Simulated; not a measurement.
CH₅FOSSi: several calculations on one system

### Relaxation

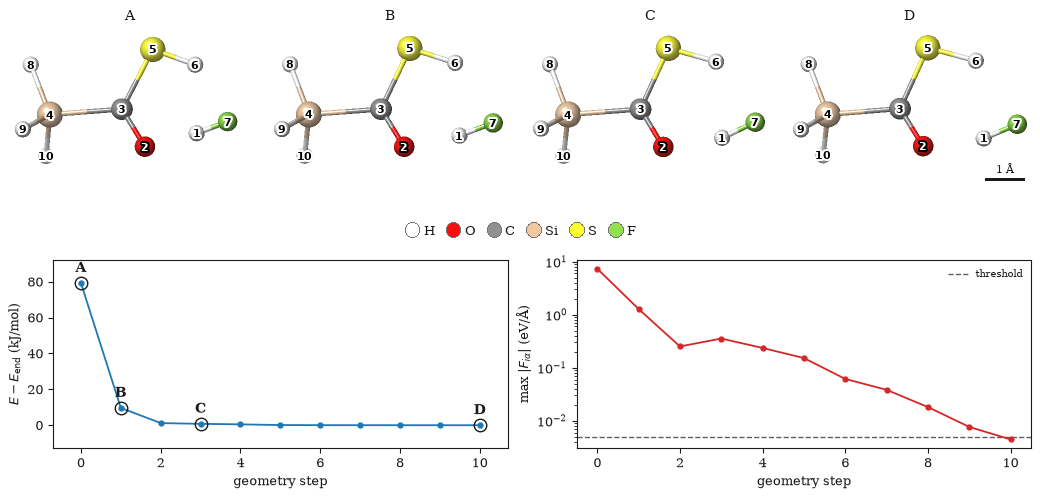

Frames of a relaxation of CH₅FOSSi (started from a transition state, displaced along its imaginary mode), marked on the history of the run. Style: ball-and-stick. Shown at a tilt.

All numbers below come from RKS PBE0-D4/def2-TZVP. (force threshold 0.005 eV/Å; at most 200 steps)

> Describe the path.

After 10 geometry steps the energy has fallen by 79.3 kJ/mol. Largest force component: 7.4 eV/Å at the start, 0.0044 eV/Å at the end. F7 moves most after the best rigid fit: 0.28 Å. By element the largest moves are F 0.28 Å, H 0.24 Å, S 0.15 Å, C 0.06 Å, Si 0.06 Å, O 0.05 Å. Some distances before and after: H1–O2 1.405 → 1.618 Å, S5–H6 1.224 → 1.354 Å, H1–F7 0.863 → 0.952 Å, O2–C3 1.212 → 1.218 Å. Among the angles between lasting bonds that change: O2–C3–S5 121.8° → 124.6°, Si4–C3–S5 118.5° → 115.8°. From step 0 to 1: F7 moves most (0.16 Å), energy −69.7 kJ/mol. From step 1 to 3: H1 moves most (0.09 Å), energy −8.87 kJ/mol. From step 3 to 10: F7 moves most (0.09 Å), energy −0.77 kJ/mol.

| step | E − E(0), kJ/mol | largest force component, eV/Å |
| --- | --- | --- |
| 0 | 0.00 | 7.3618 |
| 1 | -69.67 | 1.2808 |
| 2 | -78.12 | 0.2521 |
| 3 | -78.54 | 0.3555 |
| 4 | -78.83 | 0.2360 |
| 5 | -79.21 | 0.1523 |
| 6 | -79.28 | 0.0614 |
| 7 | -79.29 | 0.0383 |
| 8 | -79.31 | 0.0181 |
| 9 | -79.31 | 0.0076 |
| 10 | -79.31 | 0.0044 |

### Relaxation

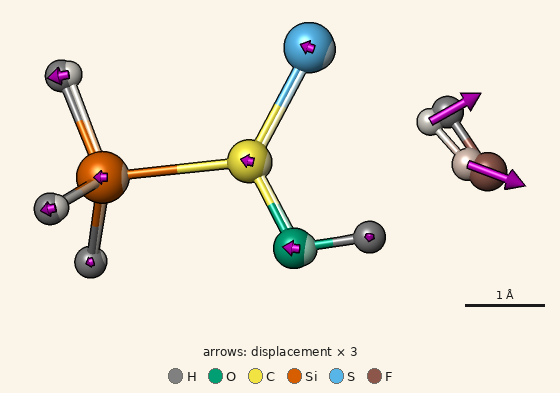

A relaxation of CH5FOSSi (started from a transition state, displaced along its imaginary mode). The starting structure is drawn faded, the final one solid; purple arrows show the displacements, magnified 3 times. The two geometries are superimposed by the best rigid fit.

Style: ball-and-stick. Shown at a tilt.

Computed with an electronic-structure code, RKS PBE0-D4/def2-TZVP. Set-up: force threshold 0.005 eV/Å; at most 200 steps.

**What did the optimiser do to the structure, and how much energy did it gain?**

The largest move after the best rigid fit is that of the F atom, 0.27 Å. Largest moves by element: F 0.27 Å, H 0.25 Å, O 0.08 Å, S 0.07 Å, Si 0.06 Å, C 0.06 Å. Near-neighbour distances that change, for instance: F–H 0.770 → 0.965 Å, H–S 1.840 → 2.034 Å, H–O 0.921 → 0.988 Å, C–S 1.637 → 1.644 Å. Bond angles that change, for instance: H–O–C 108.6° → 111.1°. After 10 geometry steps the energy has fallen by 42.2 kcal/mol. Largest force component: 18 eV/Å at the start, 0.0038 eV/Å at the end. The run took 83 s on 4 threads of Intel Xeon @ 2.50GHz, on a shared host.

### Reaction

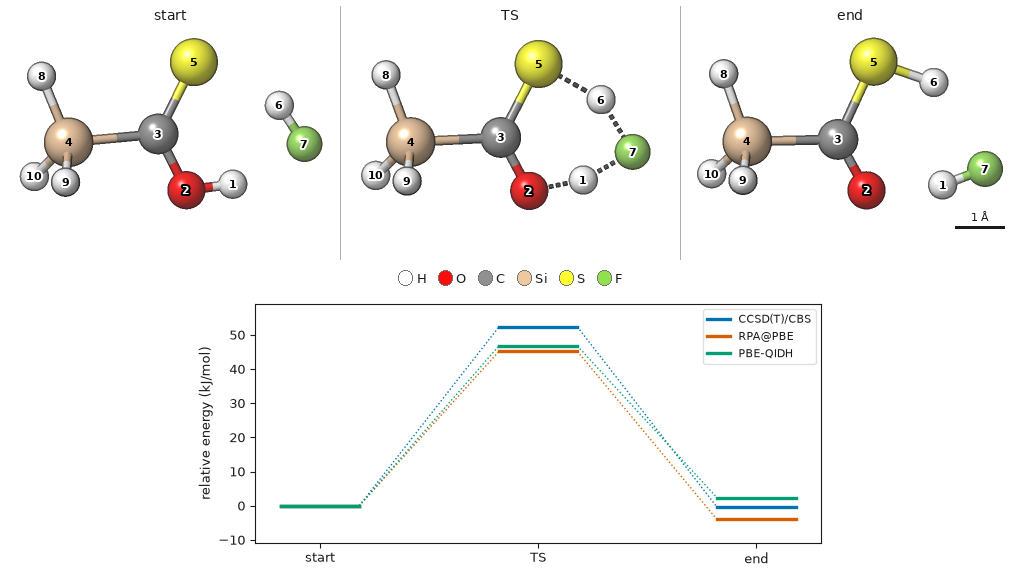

A reaction step of CH₅FOSSi, with its energy diagram. The picture is a ball-and-stick view, seen at a tilt. Dashed sticks mark bonds that form or break.

Stationary points at PBE0-D4/def2-TZVP, single-point energies with CCSD(T)/CBS, RPA@PBE, PBE-QIDH (def2-TZVPP where no basis is named). The energies are electronic, without zero-point or thermal terms, and both ends are the minima reached downhill from the saddle, with any fragments still in contact. CCSD(T)/CBS stands for a frozen-core estimate: MP2 correlation extrapolated from def2-TZVPP and def2-QZVPP, CCSD(T) minus MP2 from the smaller set.

Q: What happens, and what does it cost?

A: From the start over the saddle to the end, bonds form: H1–F7 (1.72 → 1.19 → 0.95 Å), S5–H6 (2.03 → 1.53 → 1.35 Å). Bonds break: H1–O2 (0.99 → 1.16 → 1.62 Å), H6–F7 (0.96 → 1.28 → 2.10 Å). The saddle has one imaginary mode, 1222i cm⁻¹. With CCSD(T)/CBS the barrier is 52.3 kJ/mol from the start and 52.7 kJ/mol from the end, and the end lies 0.4 kJ/mol below the start.

```tsv
level	barrier from the start (kJ/mol)	barrier from the end (kJ/mol)	the end less the start (kJ/mol)
CCSD(T)/CBS	52.3	52.7	−0.4
RPA@PBE	45.2	49.2	−4.0
PBE-QIDH	46.8	44.4	2.4
```

### Path

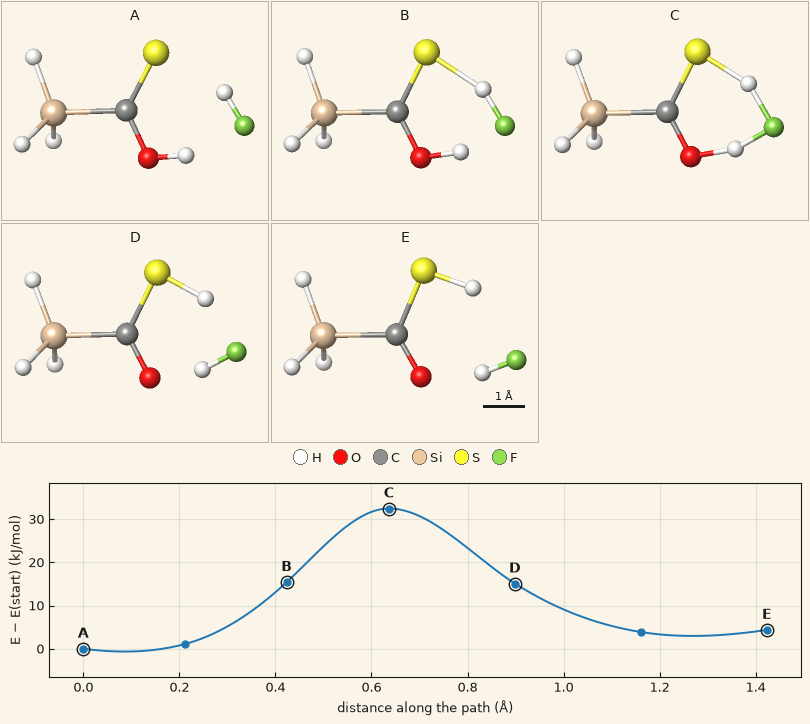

NEB run on CH5FOSSi. Images are numbered from 0 (start) to 6 (end). Frames A to E are images 0, 2, 3, 4, 6. The picture is a ball-and-stick view, seen at a tilt.

Theory: RKS PBE0-D4/def2-SVP.

Input
```yaml
crystal:
  periodic: [false, false, false]
  atoms:
    - {symbol: H, position_ang: [-0.047034, 1.014480, -1.574914]}
    - {symbol: O, position_ang: [-0.123980, 0.096971, -1.217231]}
    - {symbol: C, position_ang: [0.016849, 0.084855, 0.087268]}
    - {symbol: Si, position_ang: [-0.115824, -1.662283, 0.840369]}
    - {symbol: S, position_ang: [0.286131, 1.406019, 1.028501]}
    - {symbol: H, position_ang: [0.258980, 2.602384, -0.616395]}
    - {symbol: F, position_ang: [0.169639, 2.717571, -1.570019]}
    - {symbol: H, position_ang: [0.023887, -1.551498, 2.307195]}
    - {symbol: H, position_ang: [0.968583, -2.488045, 0.253814]}
    - {symbol: H, position_ang: [-1.437331, -2.220453, 0.461411]}
basis:
  gaussian: {orbitals: def2-SVP}
hamiltonian: {xc: pbe0, dispersion: d4}
neb:
  images: 5
  climbing: true
  max_iterations: 60
  initial_path: idpp
  spring: 1.0
  final_atoms:
    - {symbol: H, position_ang: [-0.008012, 1.564173, -1.887820]}
    - {symbol: O, position_ang: [-0.116543, 0.094679, -1.220307]}
    - {symbol: C, position_ang: [0.001423, 0.029649, -0.009490]}
    - {symbol: Si, position_ang: [-0.112884, -1.680836, 0.867869]}
    - {symbol: S, position_ang: [0.277601, 1.407895, 1.039384]}
    - {symbol: H, position_ang: [0.290133, 2.339991, 0.057726]}
    - {symbol: F, position_ang: [0.091340, 2.501071, -2.025787]}
    - {symbol: H, position_ang: [0.046726, -1.494754, 2.329869]}
    - {symbol: H, position_ang: [0.973070, -2.519595, 0.310569]}
    - {symbol: H, position_ang: [-1.442956, -2.242271, 0.537986]}
```

Command:
```bash
dft run in.yaml --threads 4 --pin off --events-out ev --progress --plain --max-ram 9574MiB
```

Describe the mechanism and the energy profile.

Answer. Breaking: H–O (0.99 → 1.62 Å), F–H (0.96 → 2.10 Å). Forming: F–H (1.72 → 0.95 Å), H–S (2.03 → 1.35 Å). The energy climbs by 32.5 kJ/mol to image 3 and then falls by 28.1 kJ/mol, so the end point sits at +4.4 kJ/mol. The band converged in 29 iterations. The largest component of the band force went from 3 to 0.05 eV/Å. The climbing image converged on the top of the path. The largest force component is 0.33 eV/Å at the start and 0.28 eV/Å at the end; unless such forces sit on atoms held in place, that end is no minimum, and the barrier measured from it can be far off.

Cost: 8.3 min on 4 threads of Intel Xeon @ 2.50GHz (shared host).
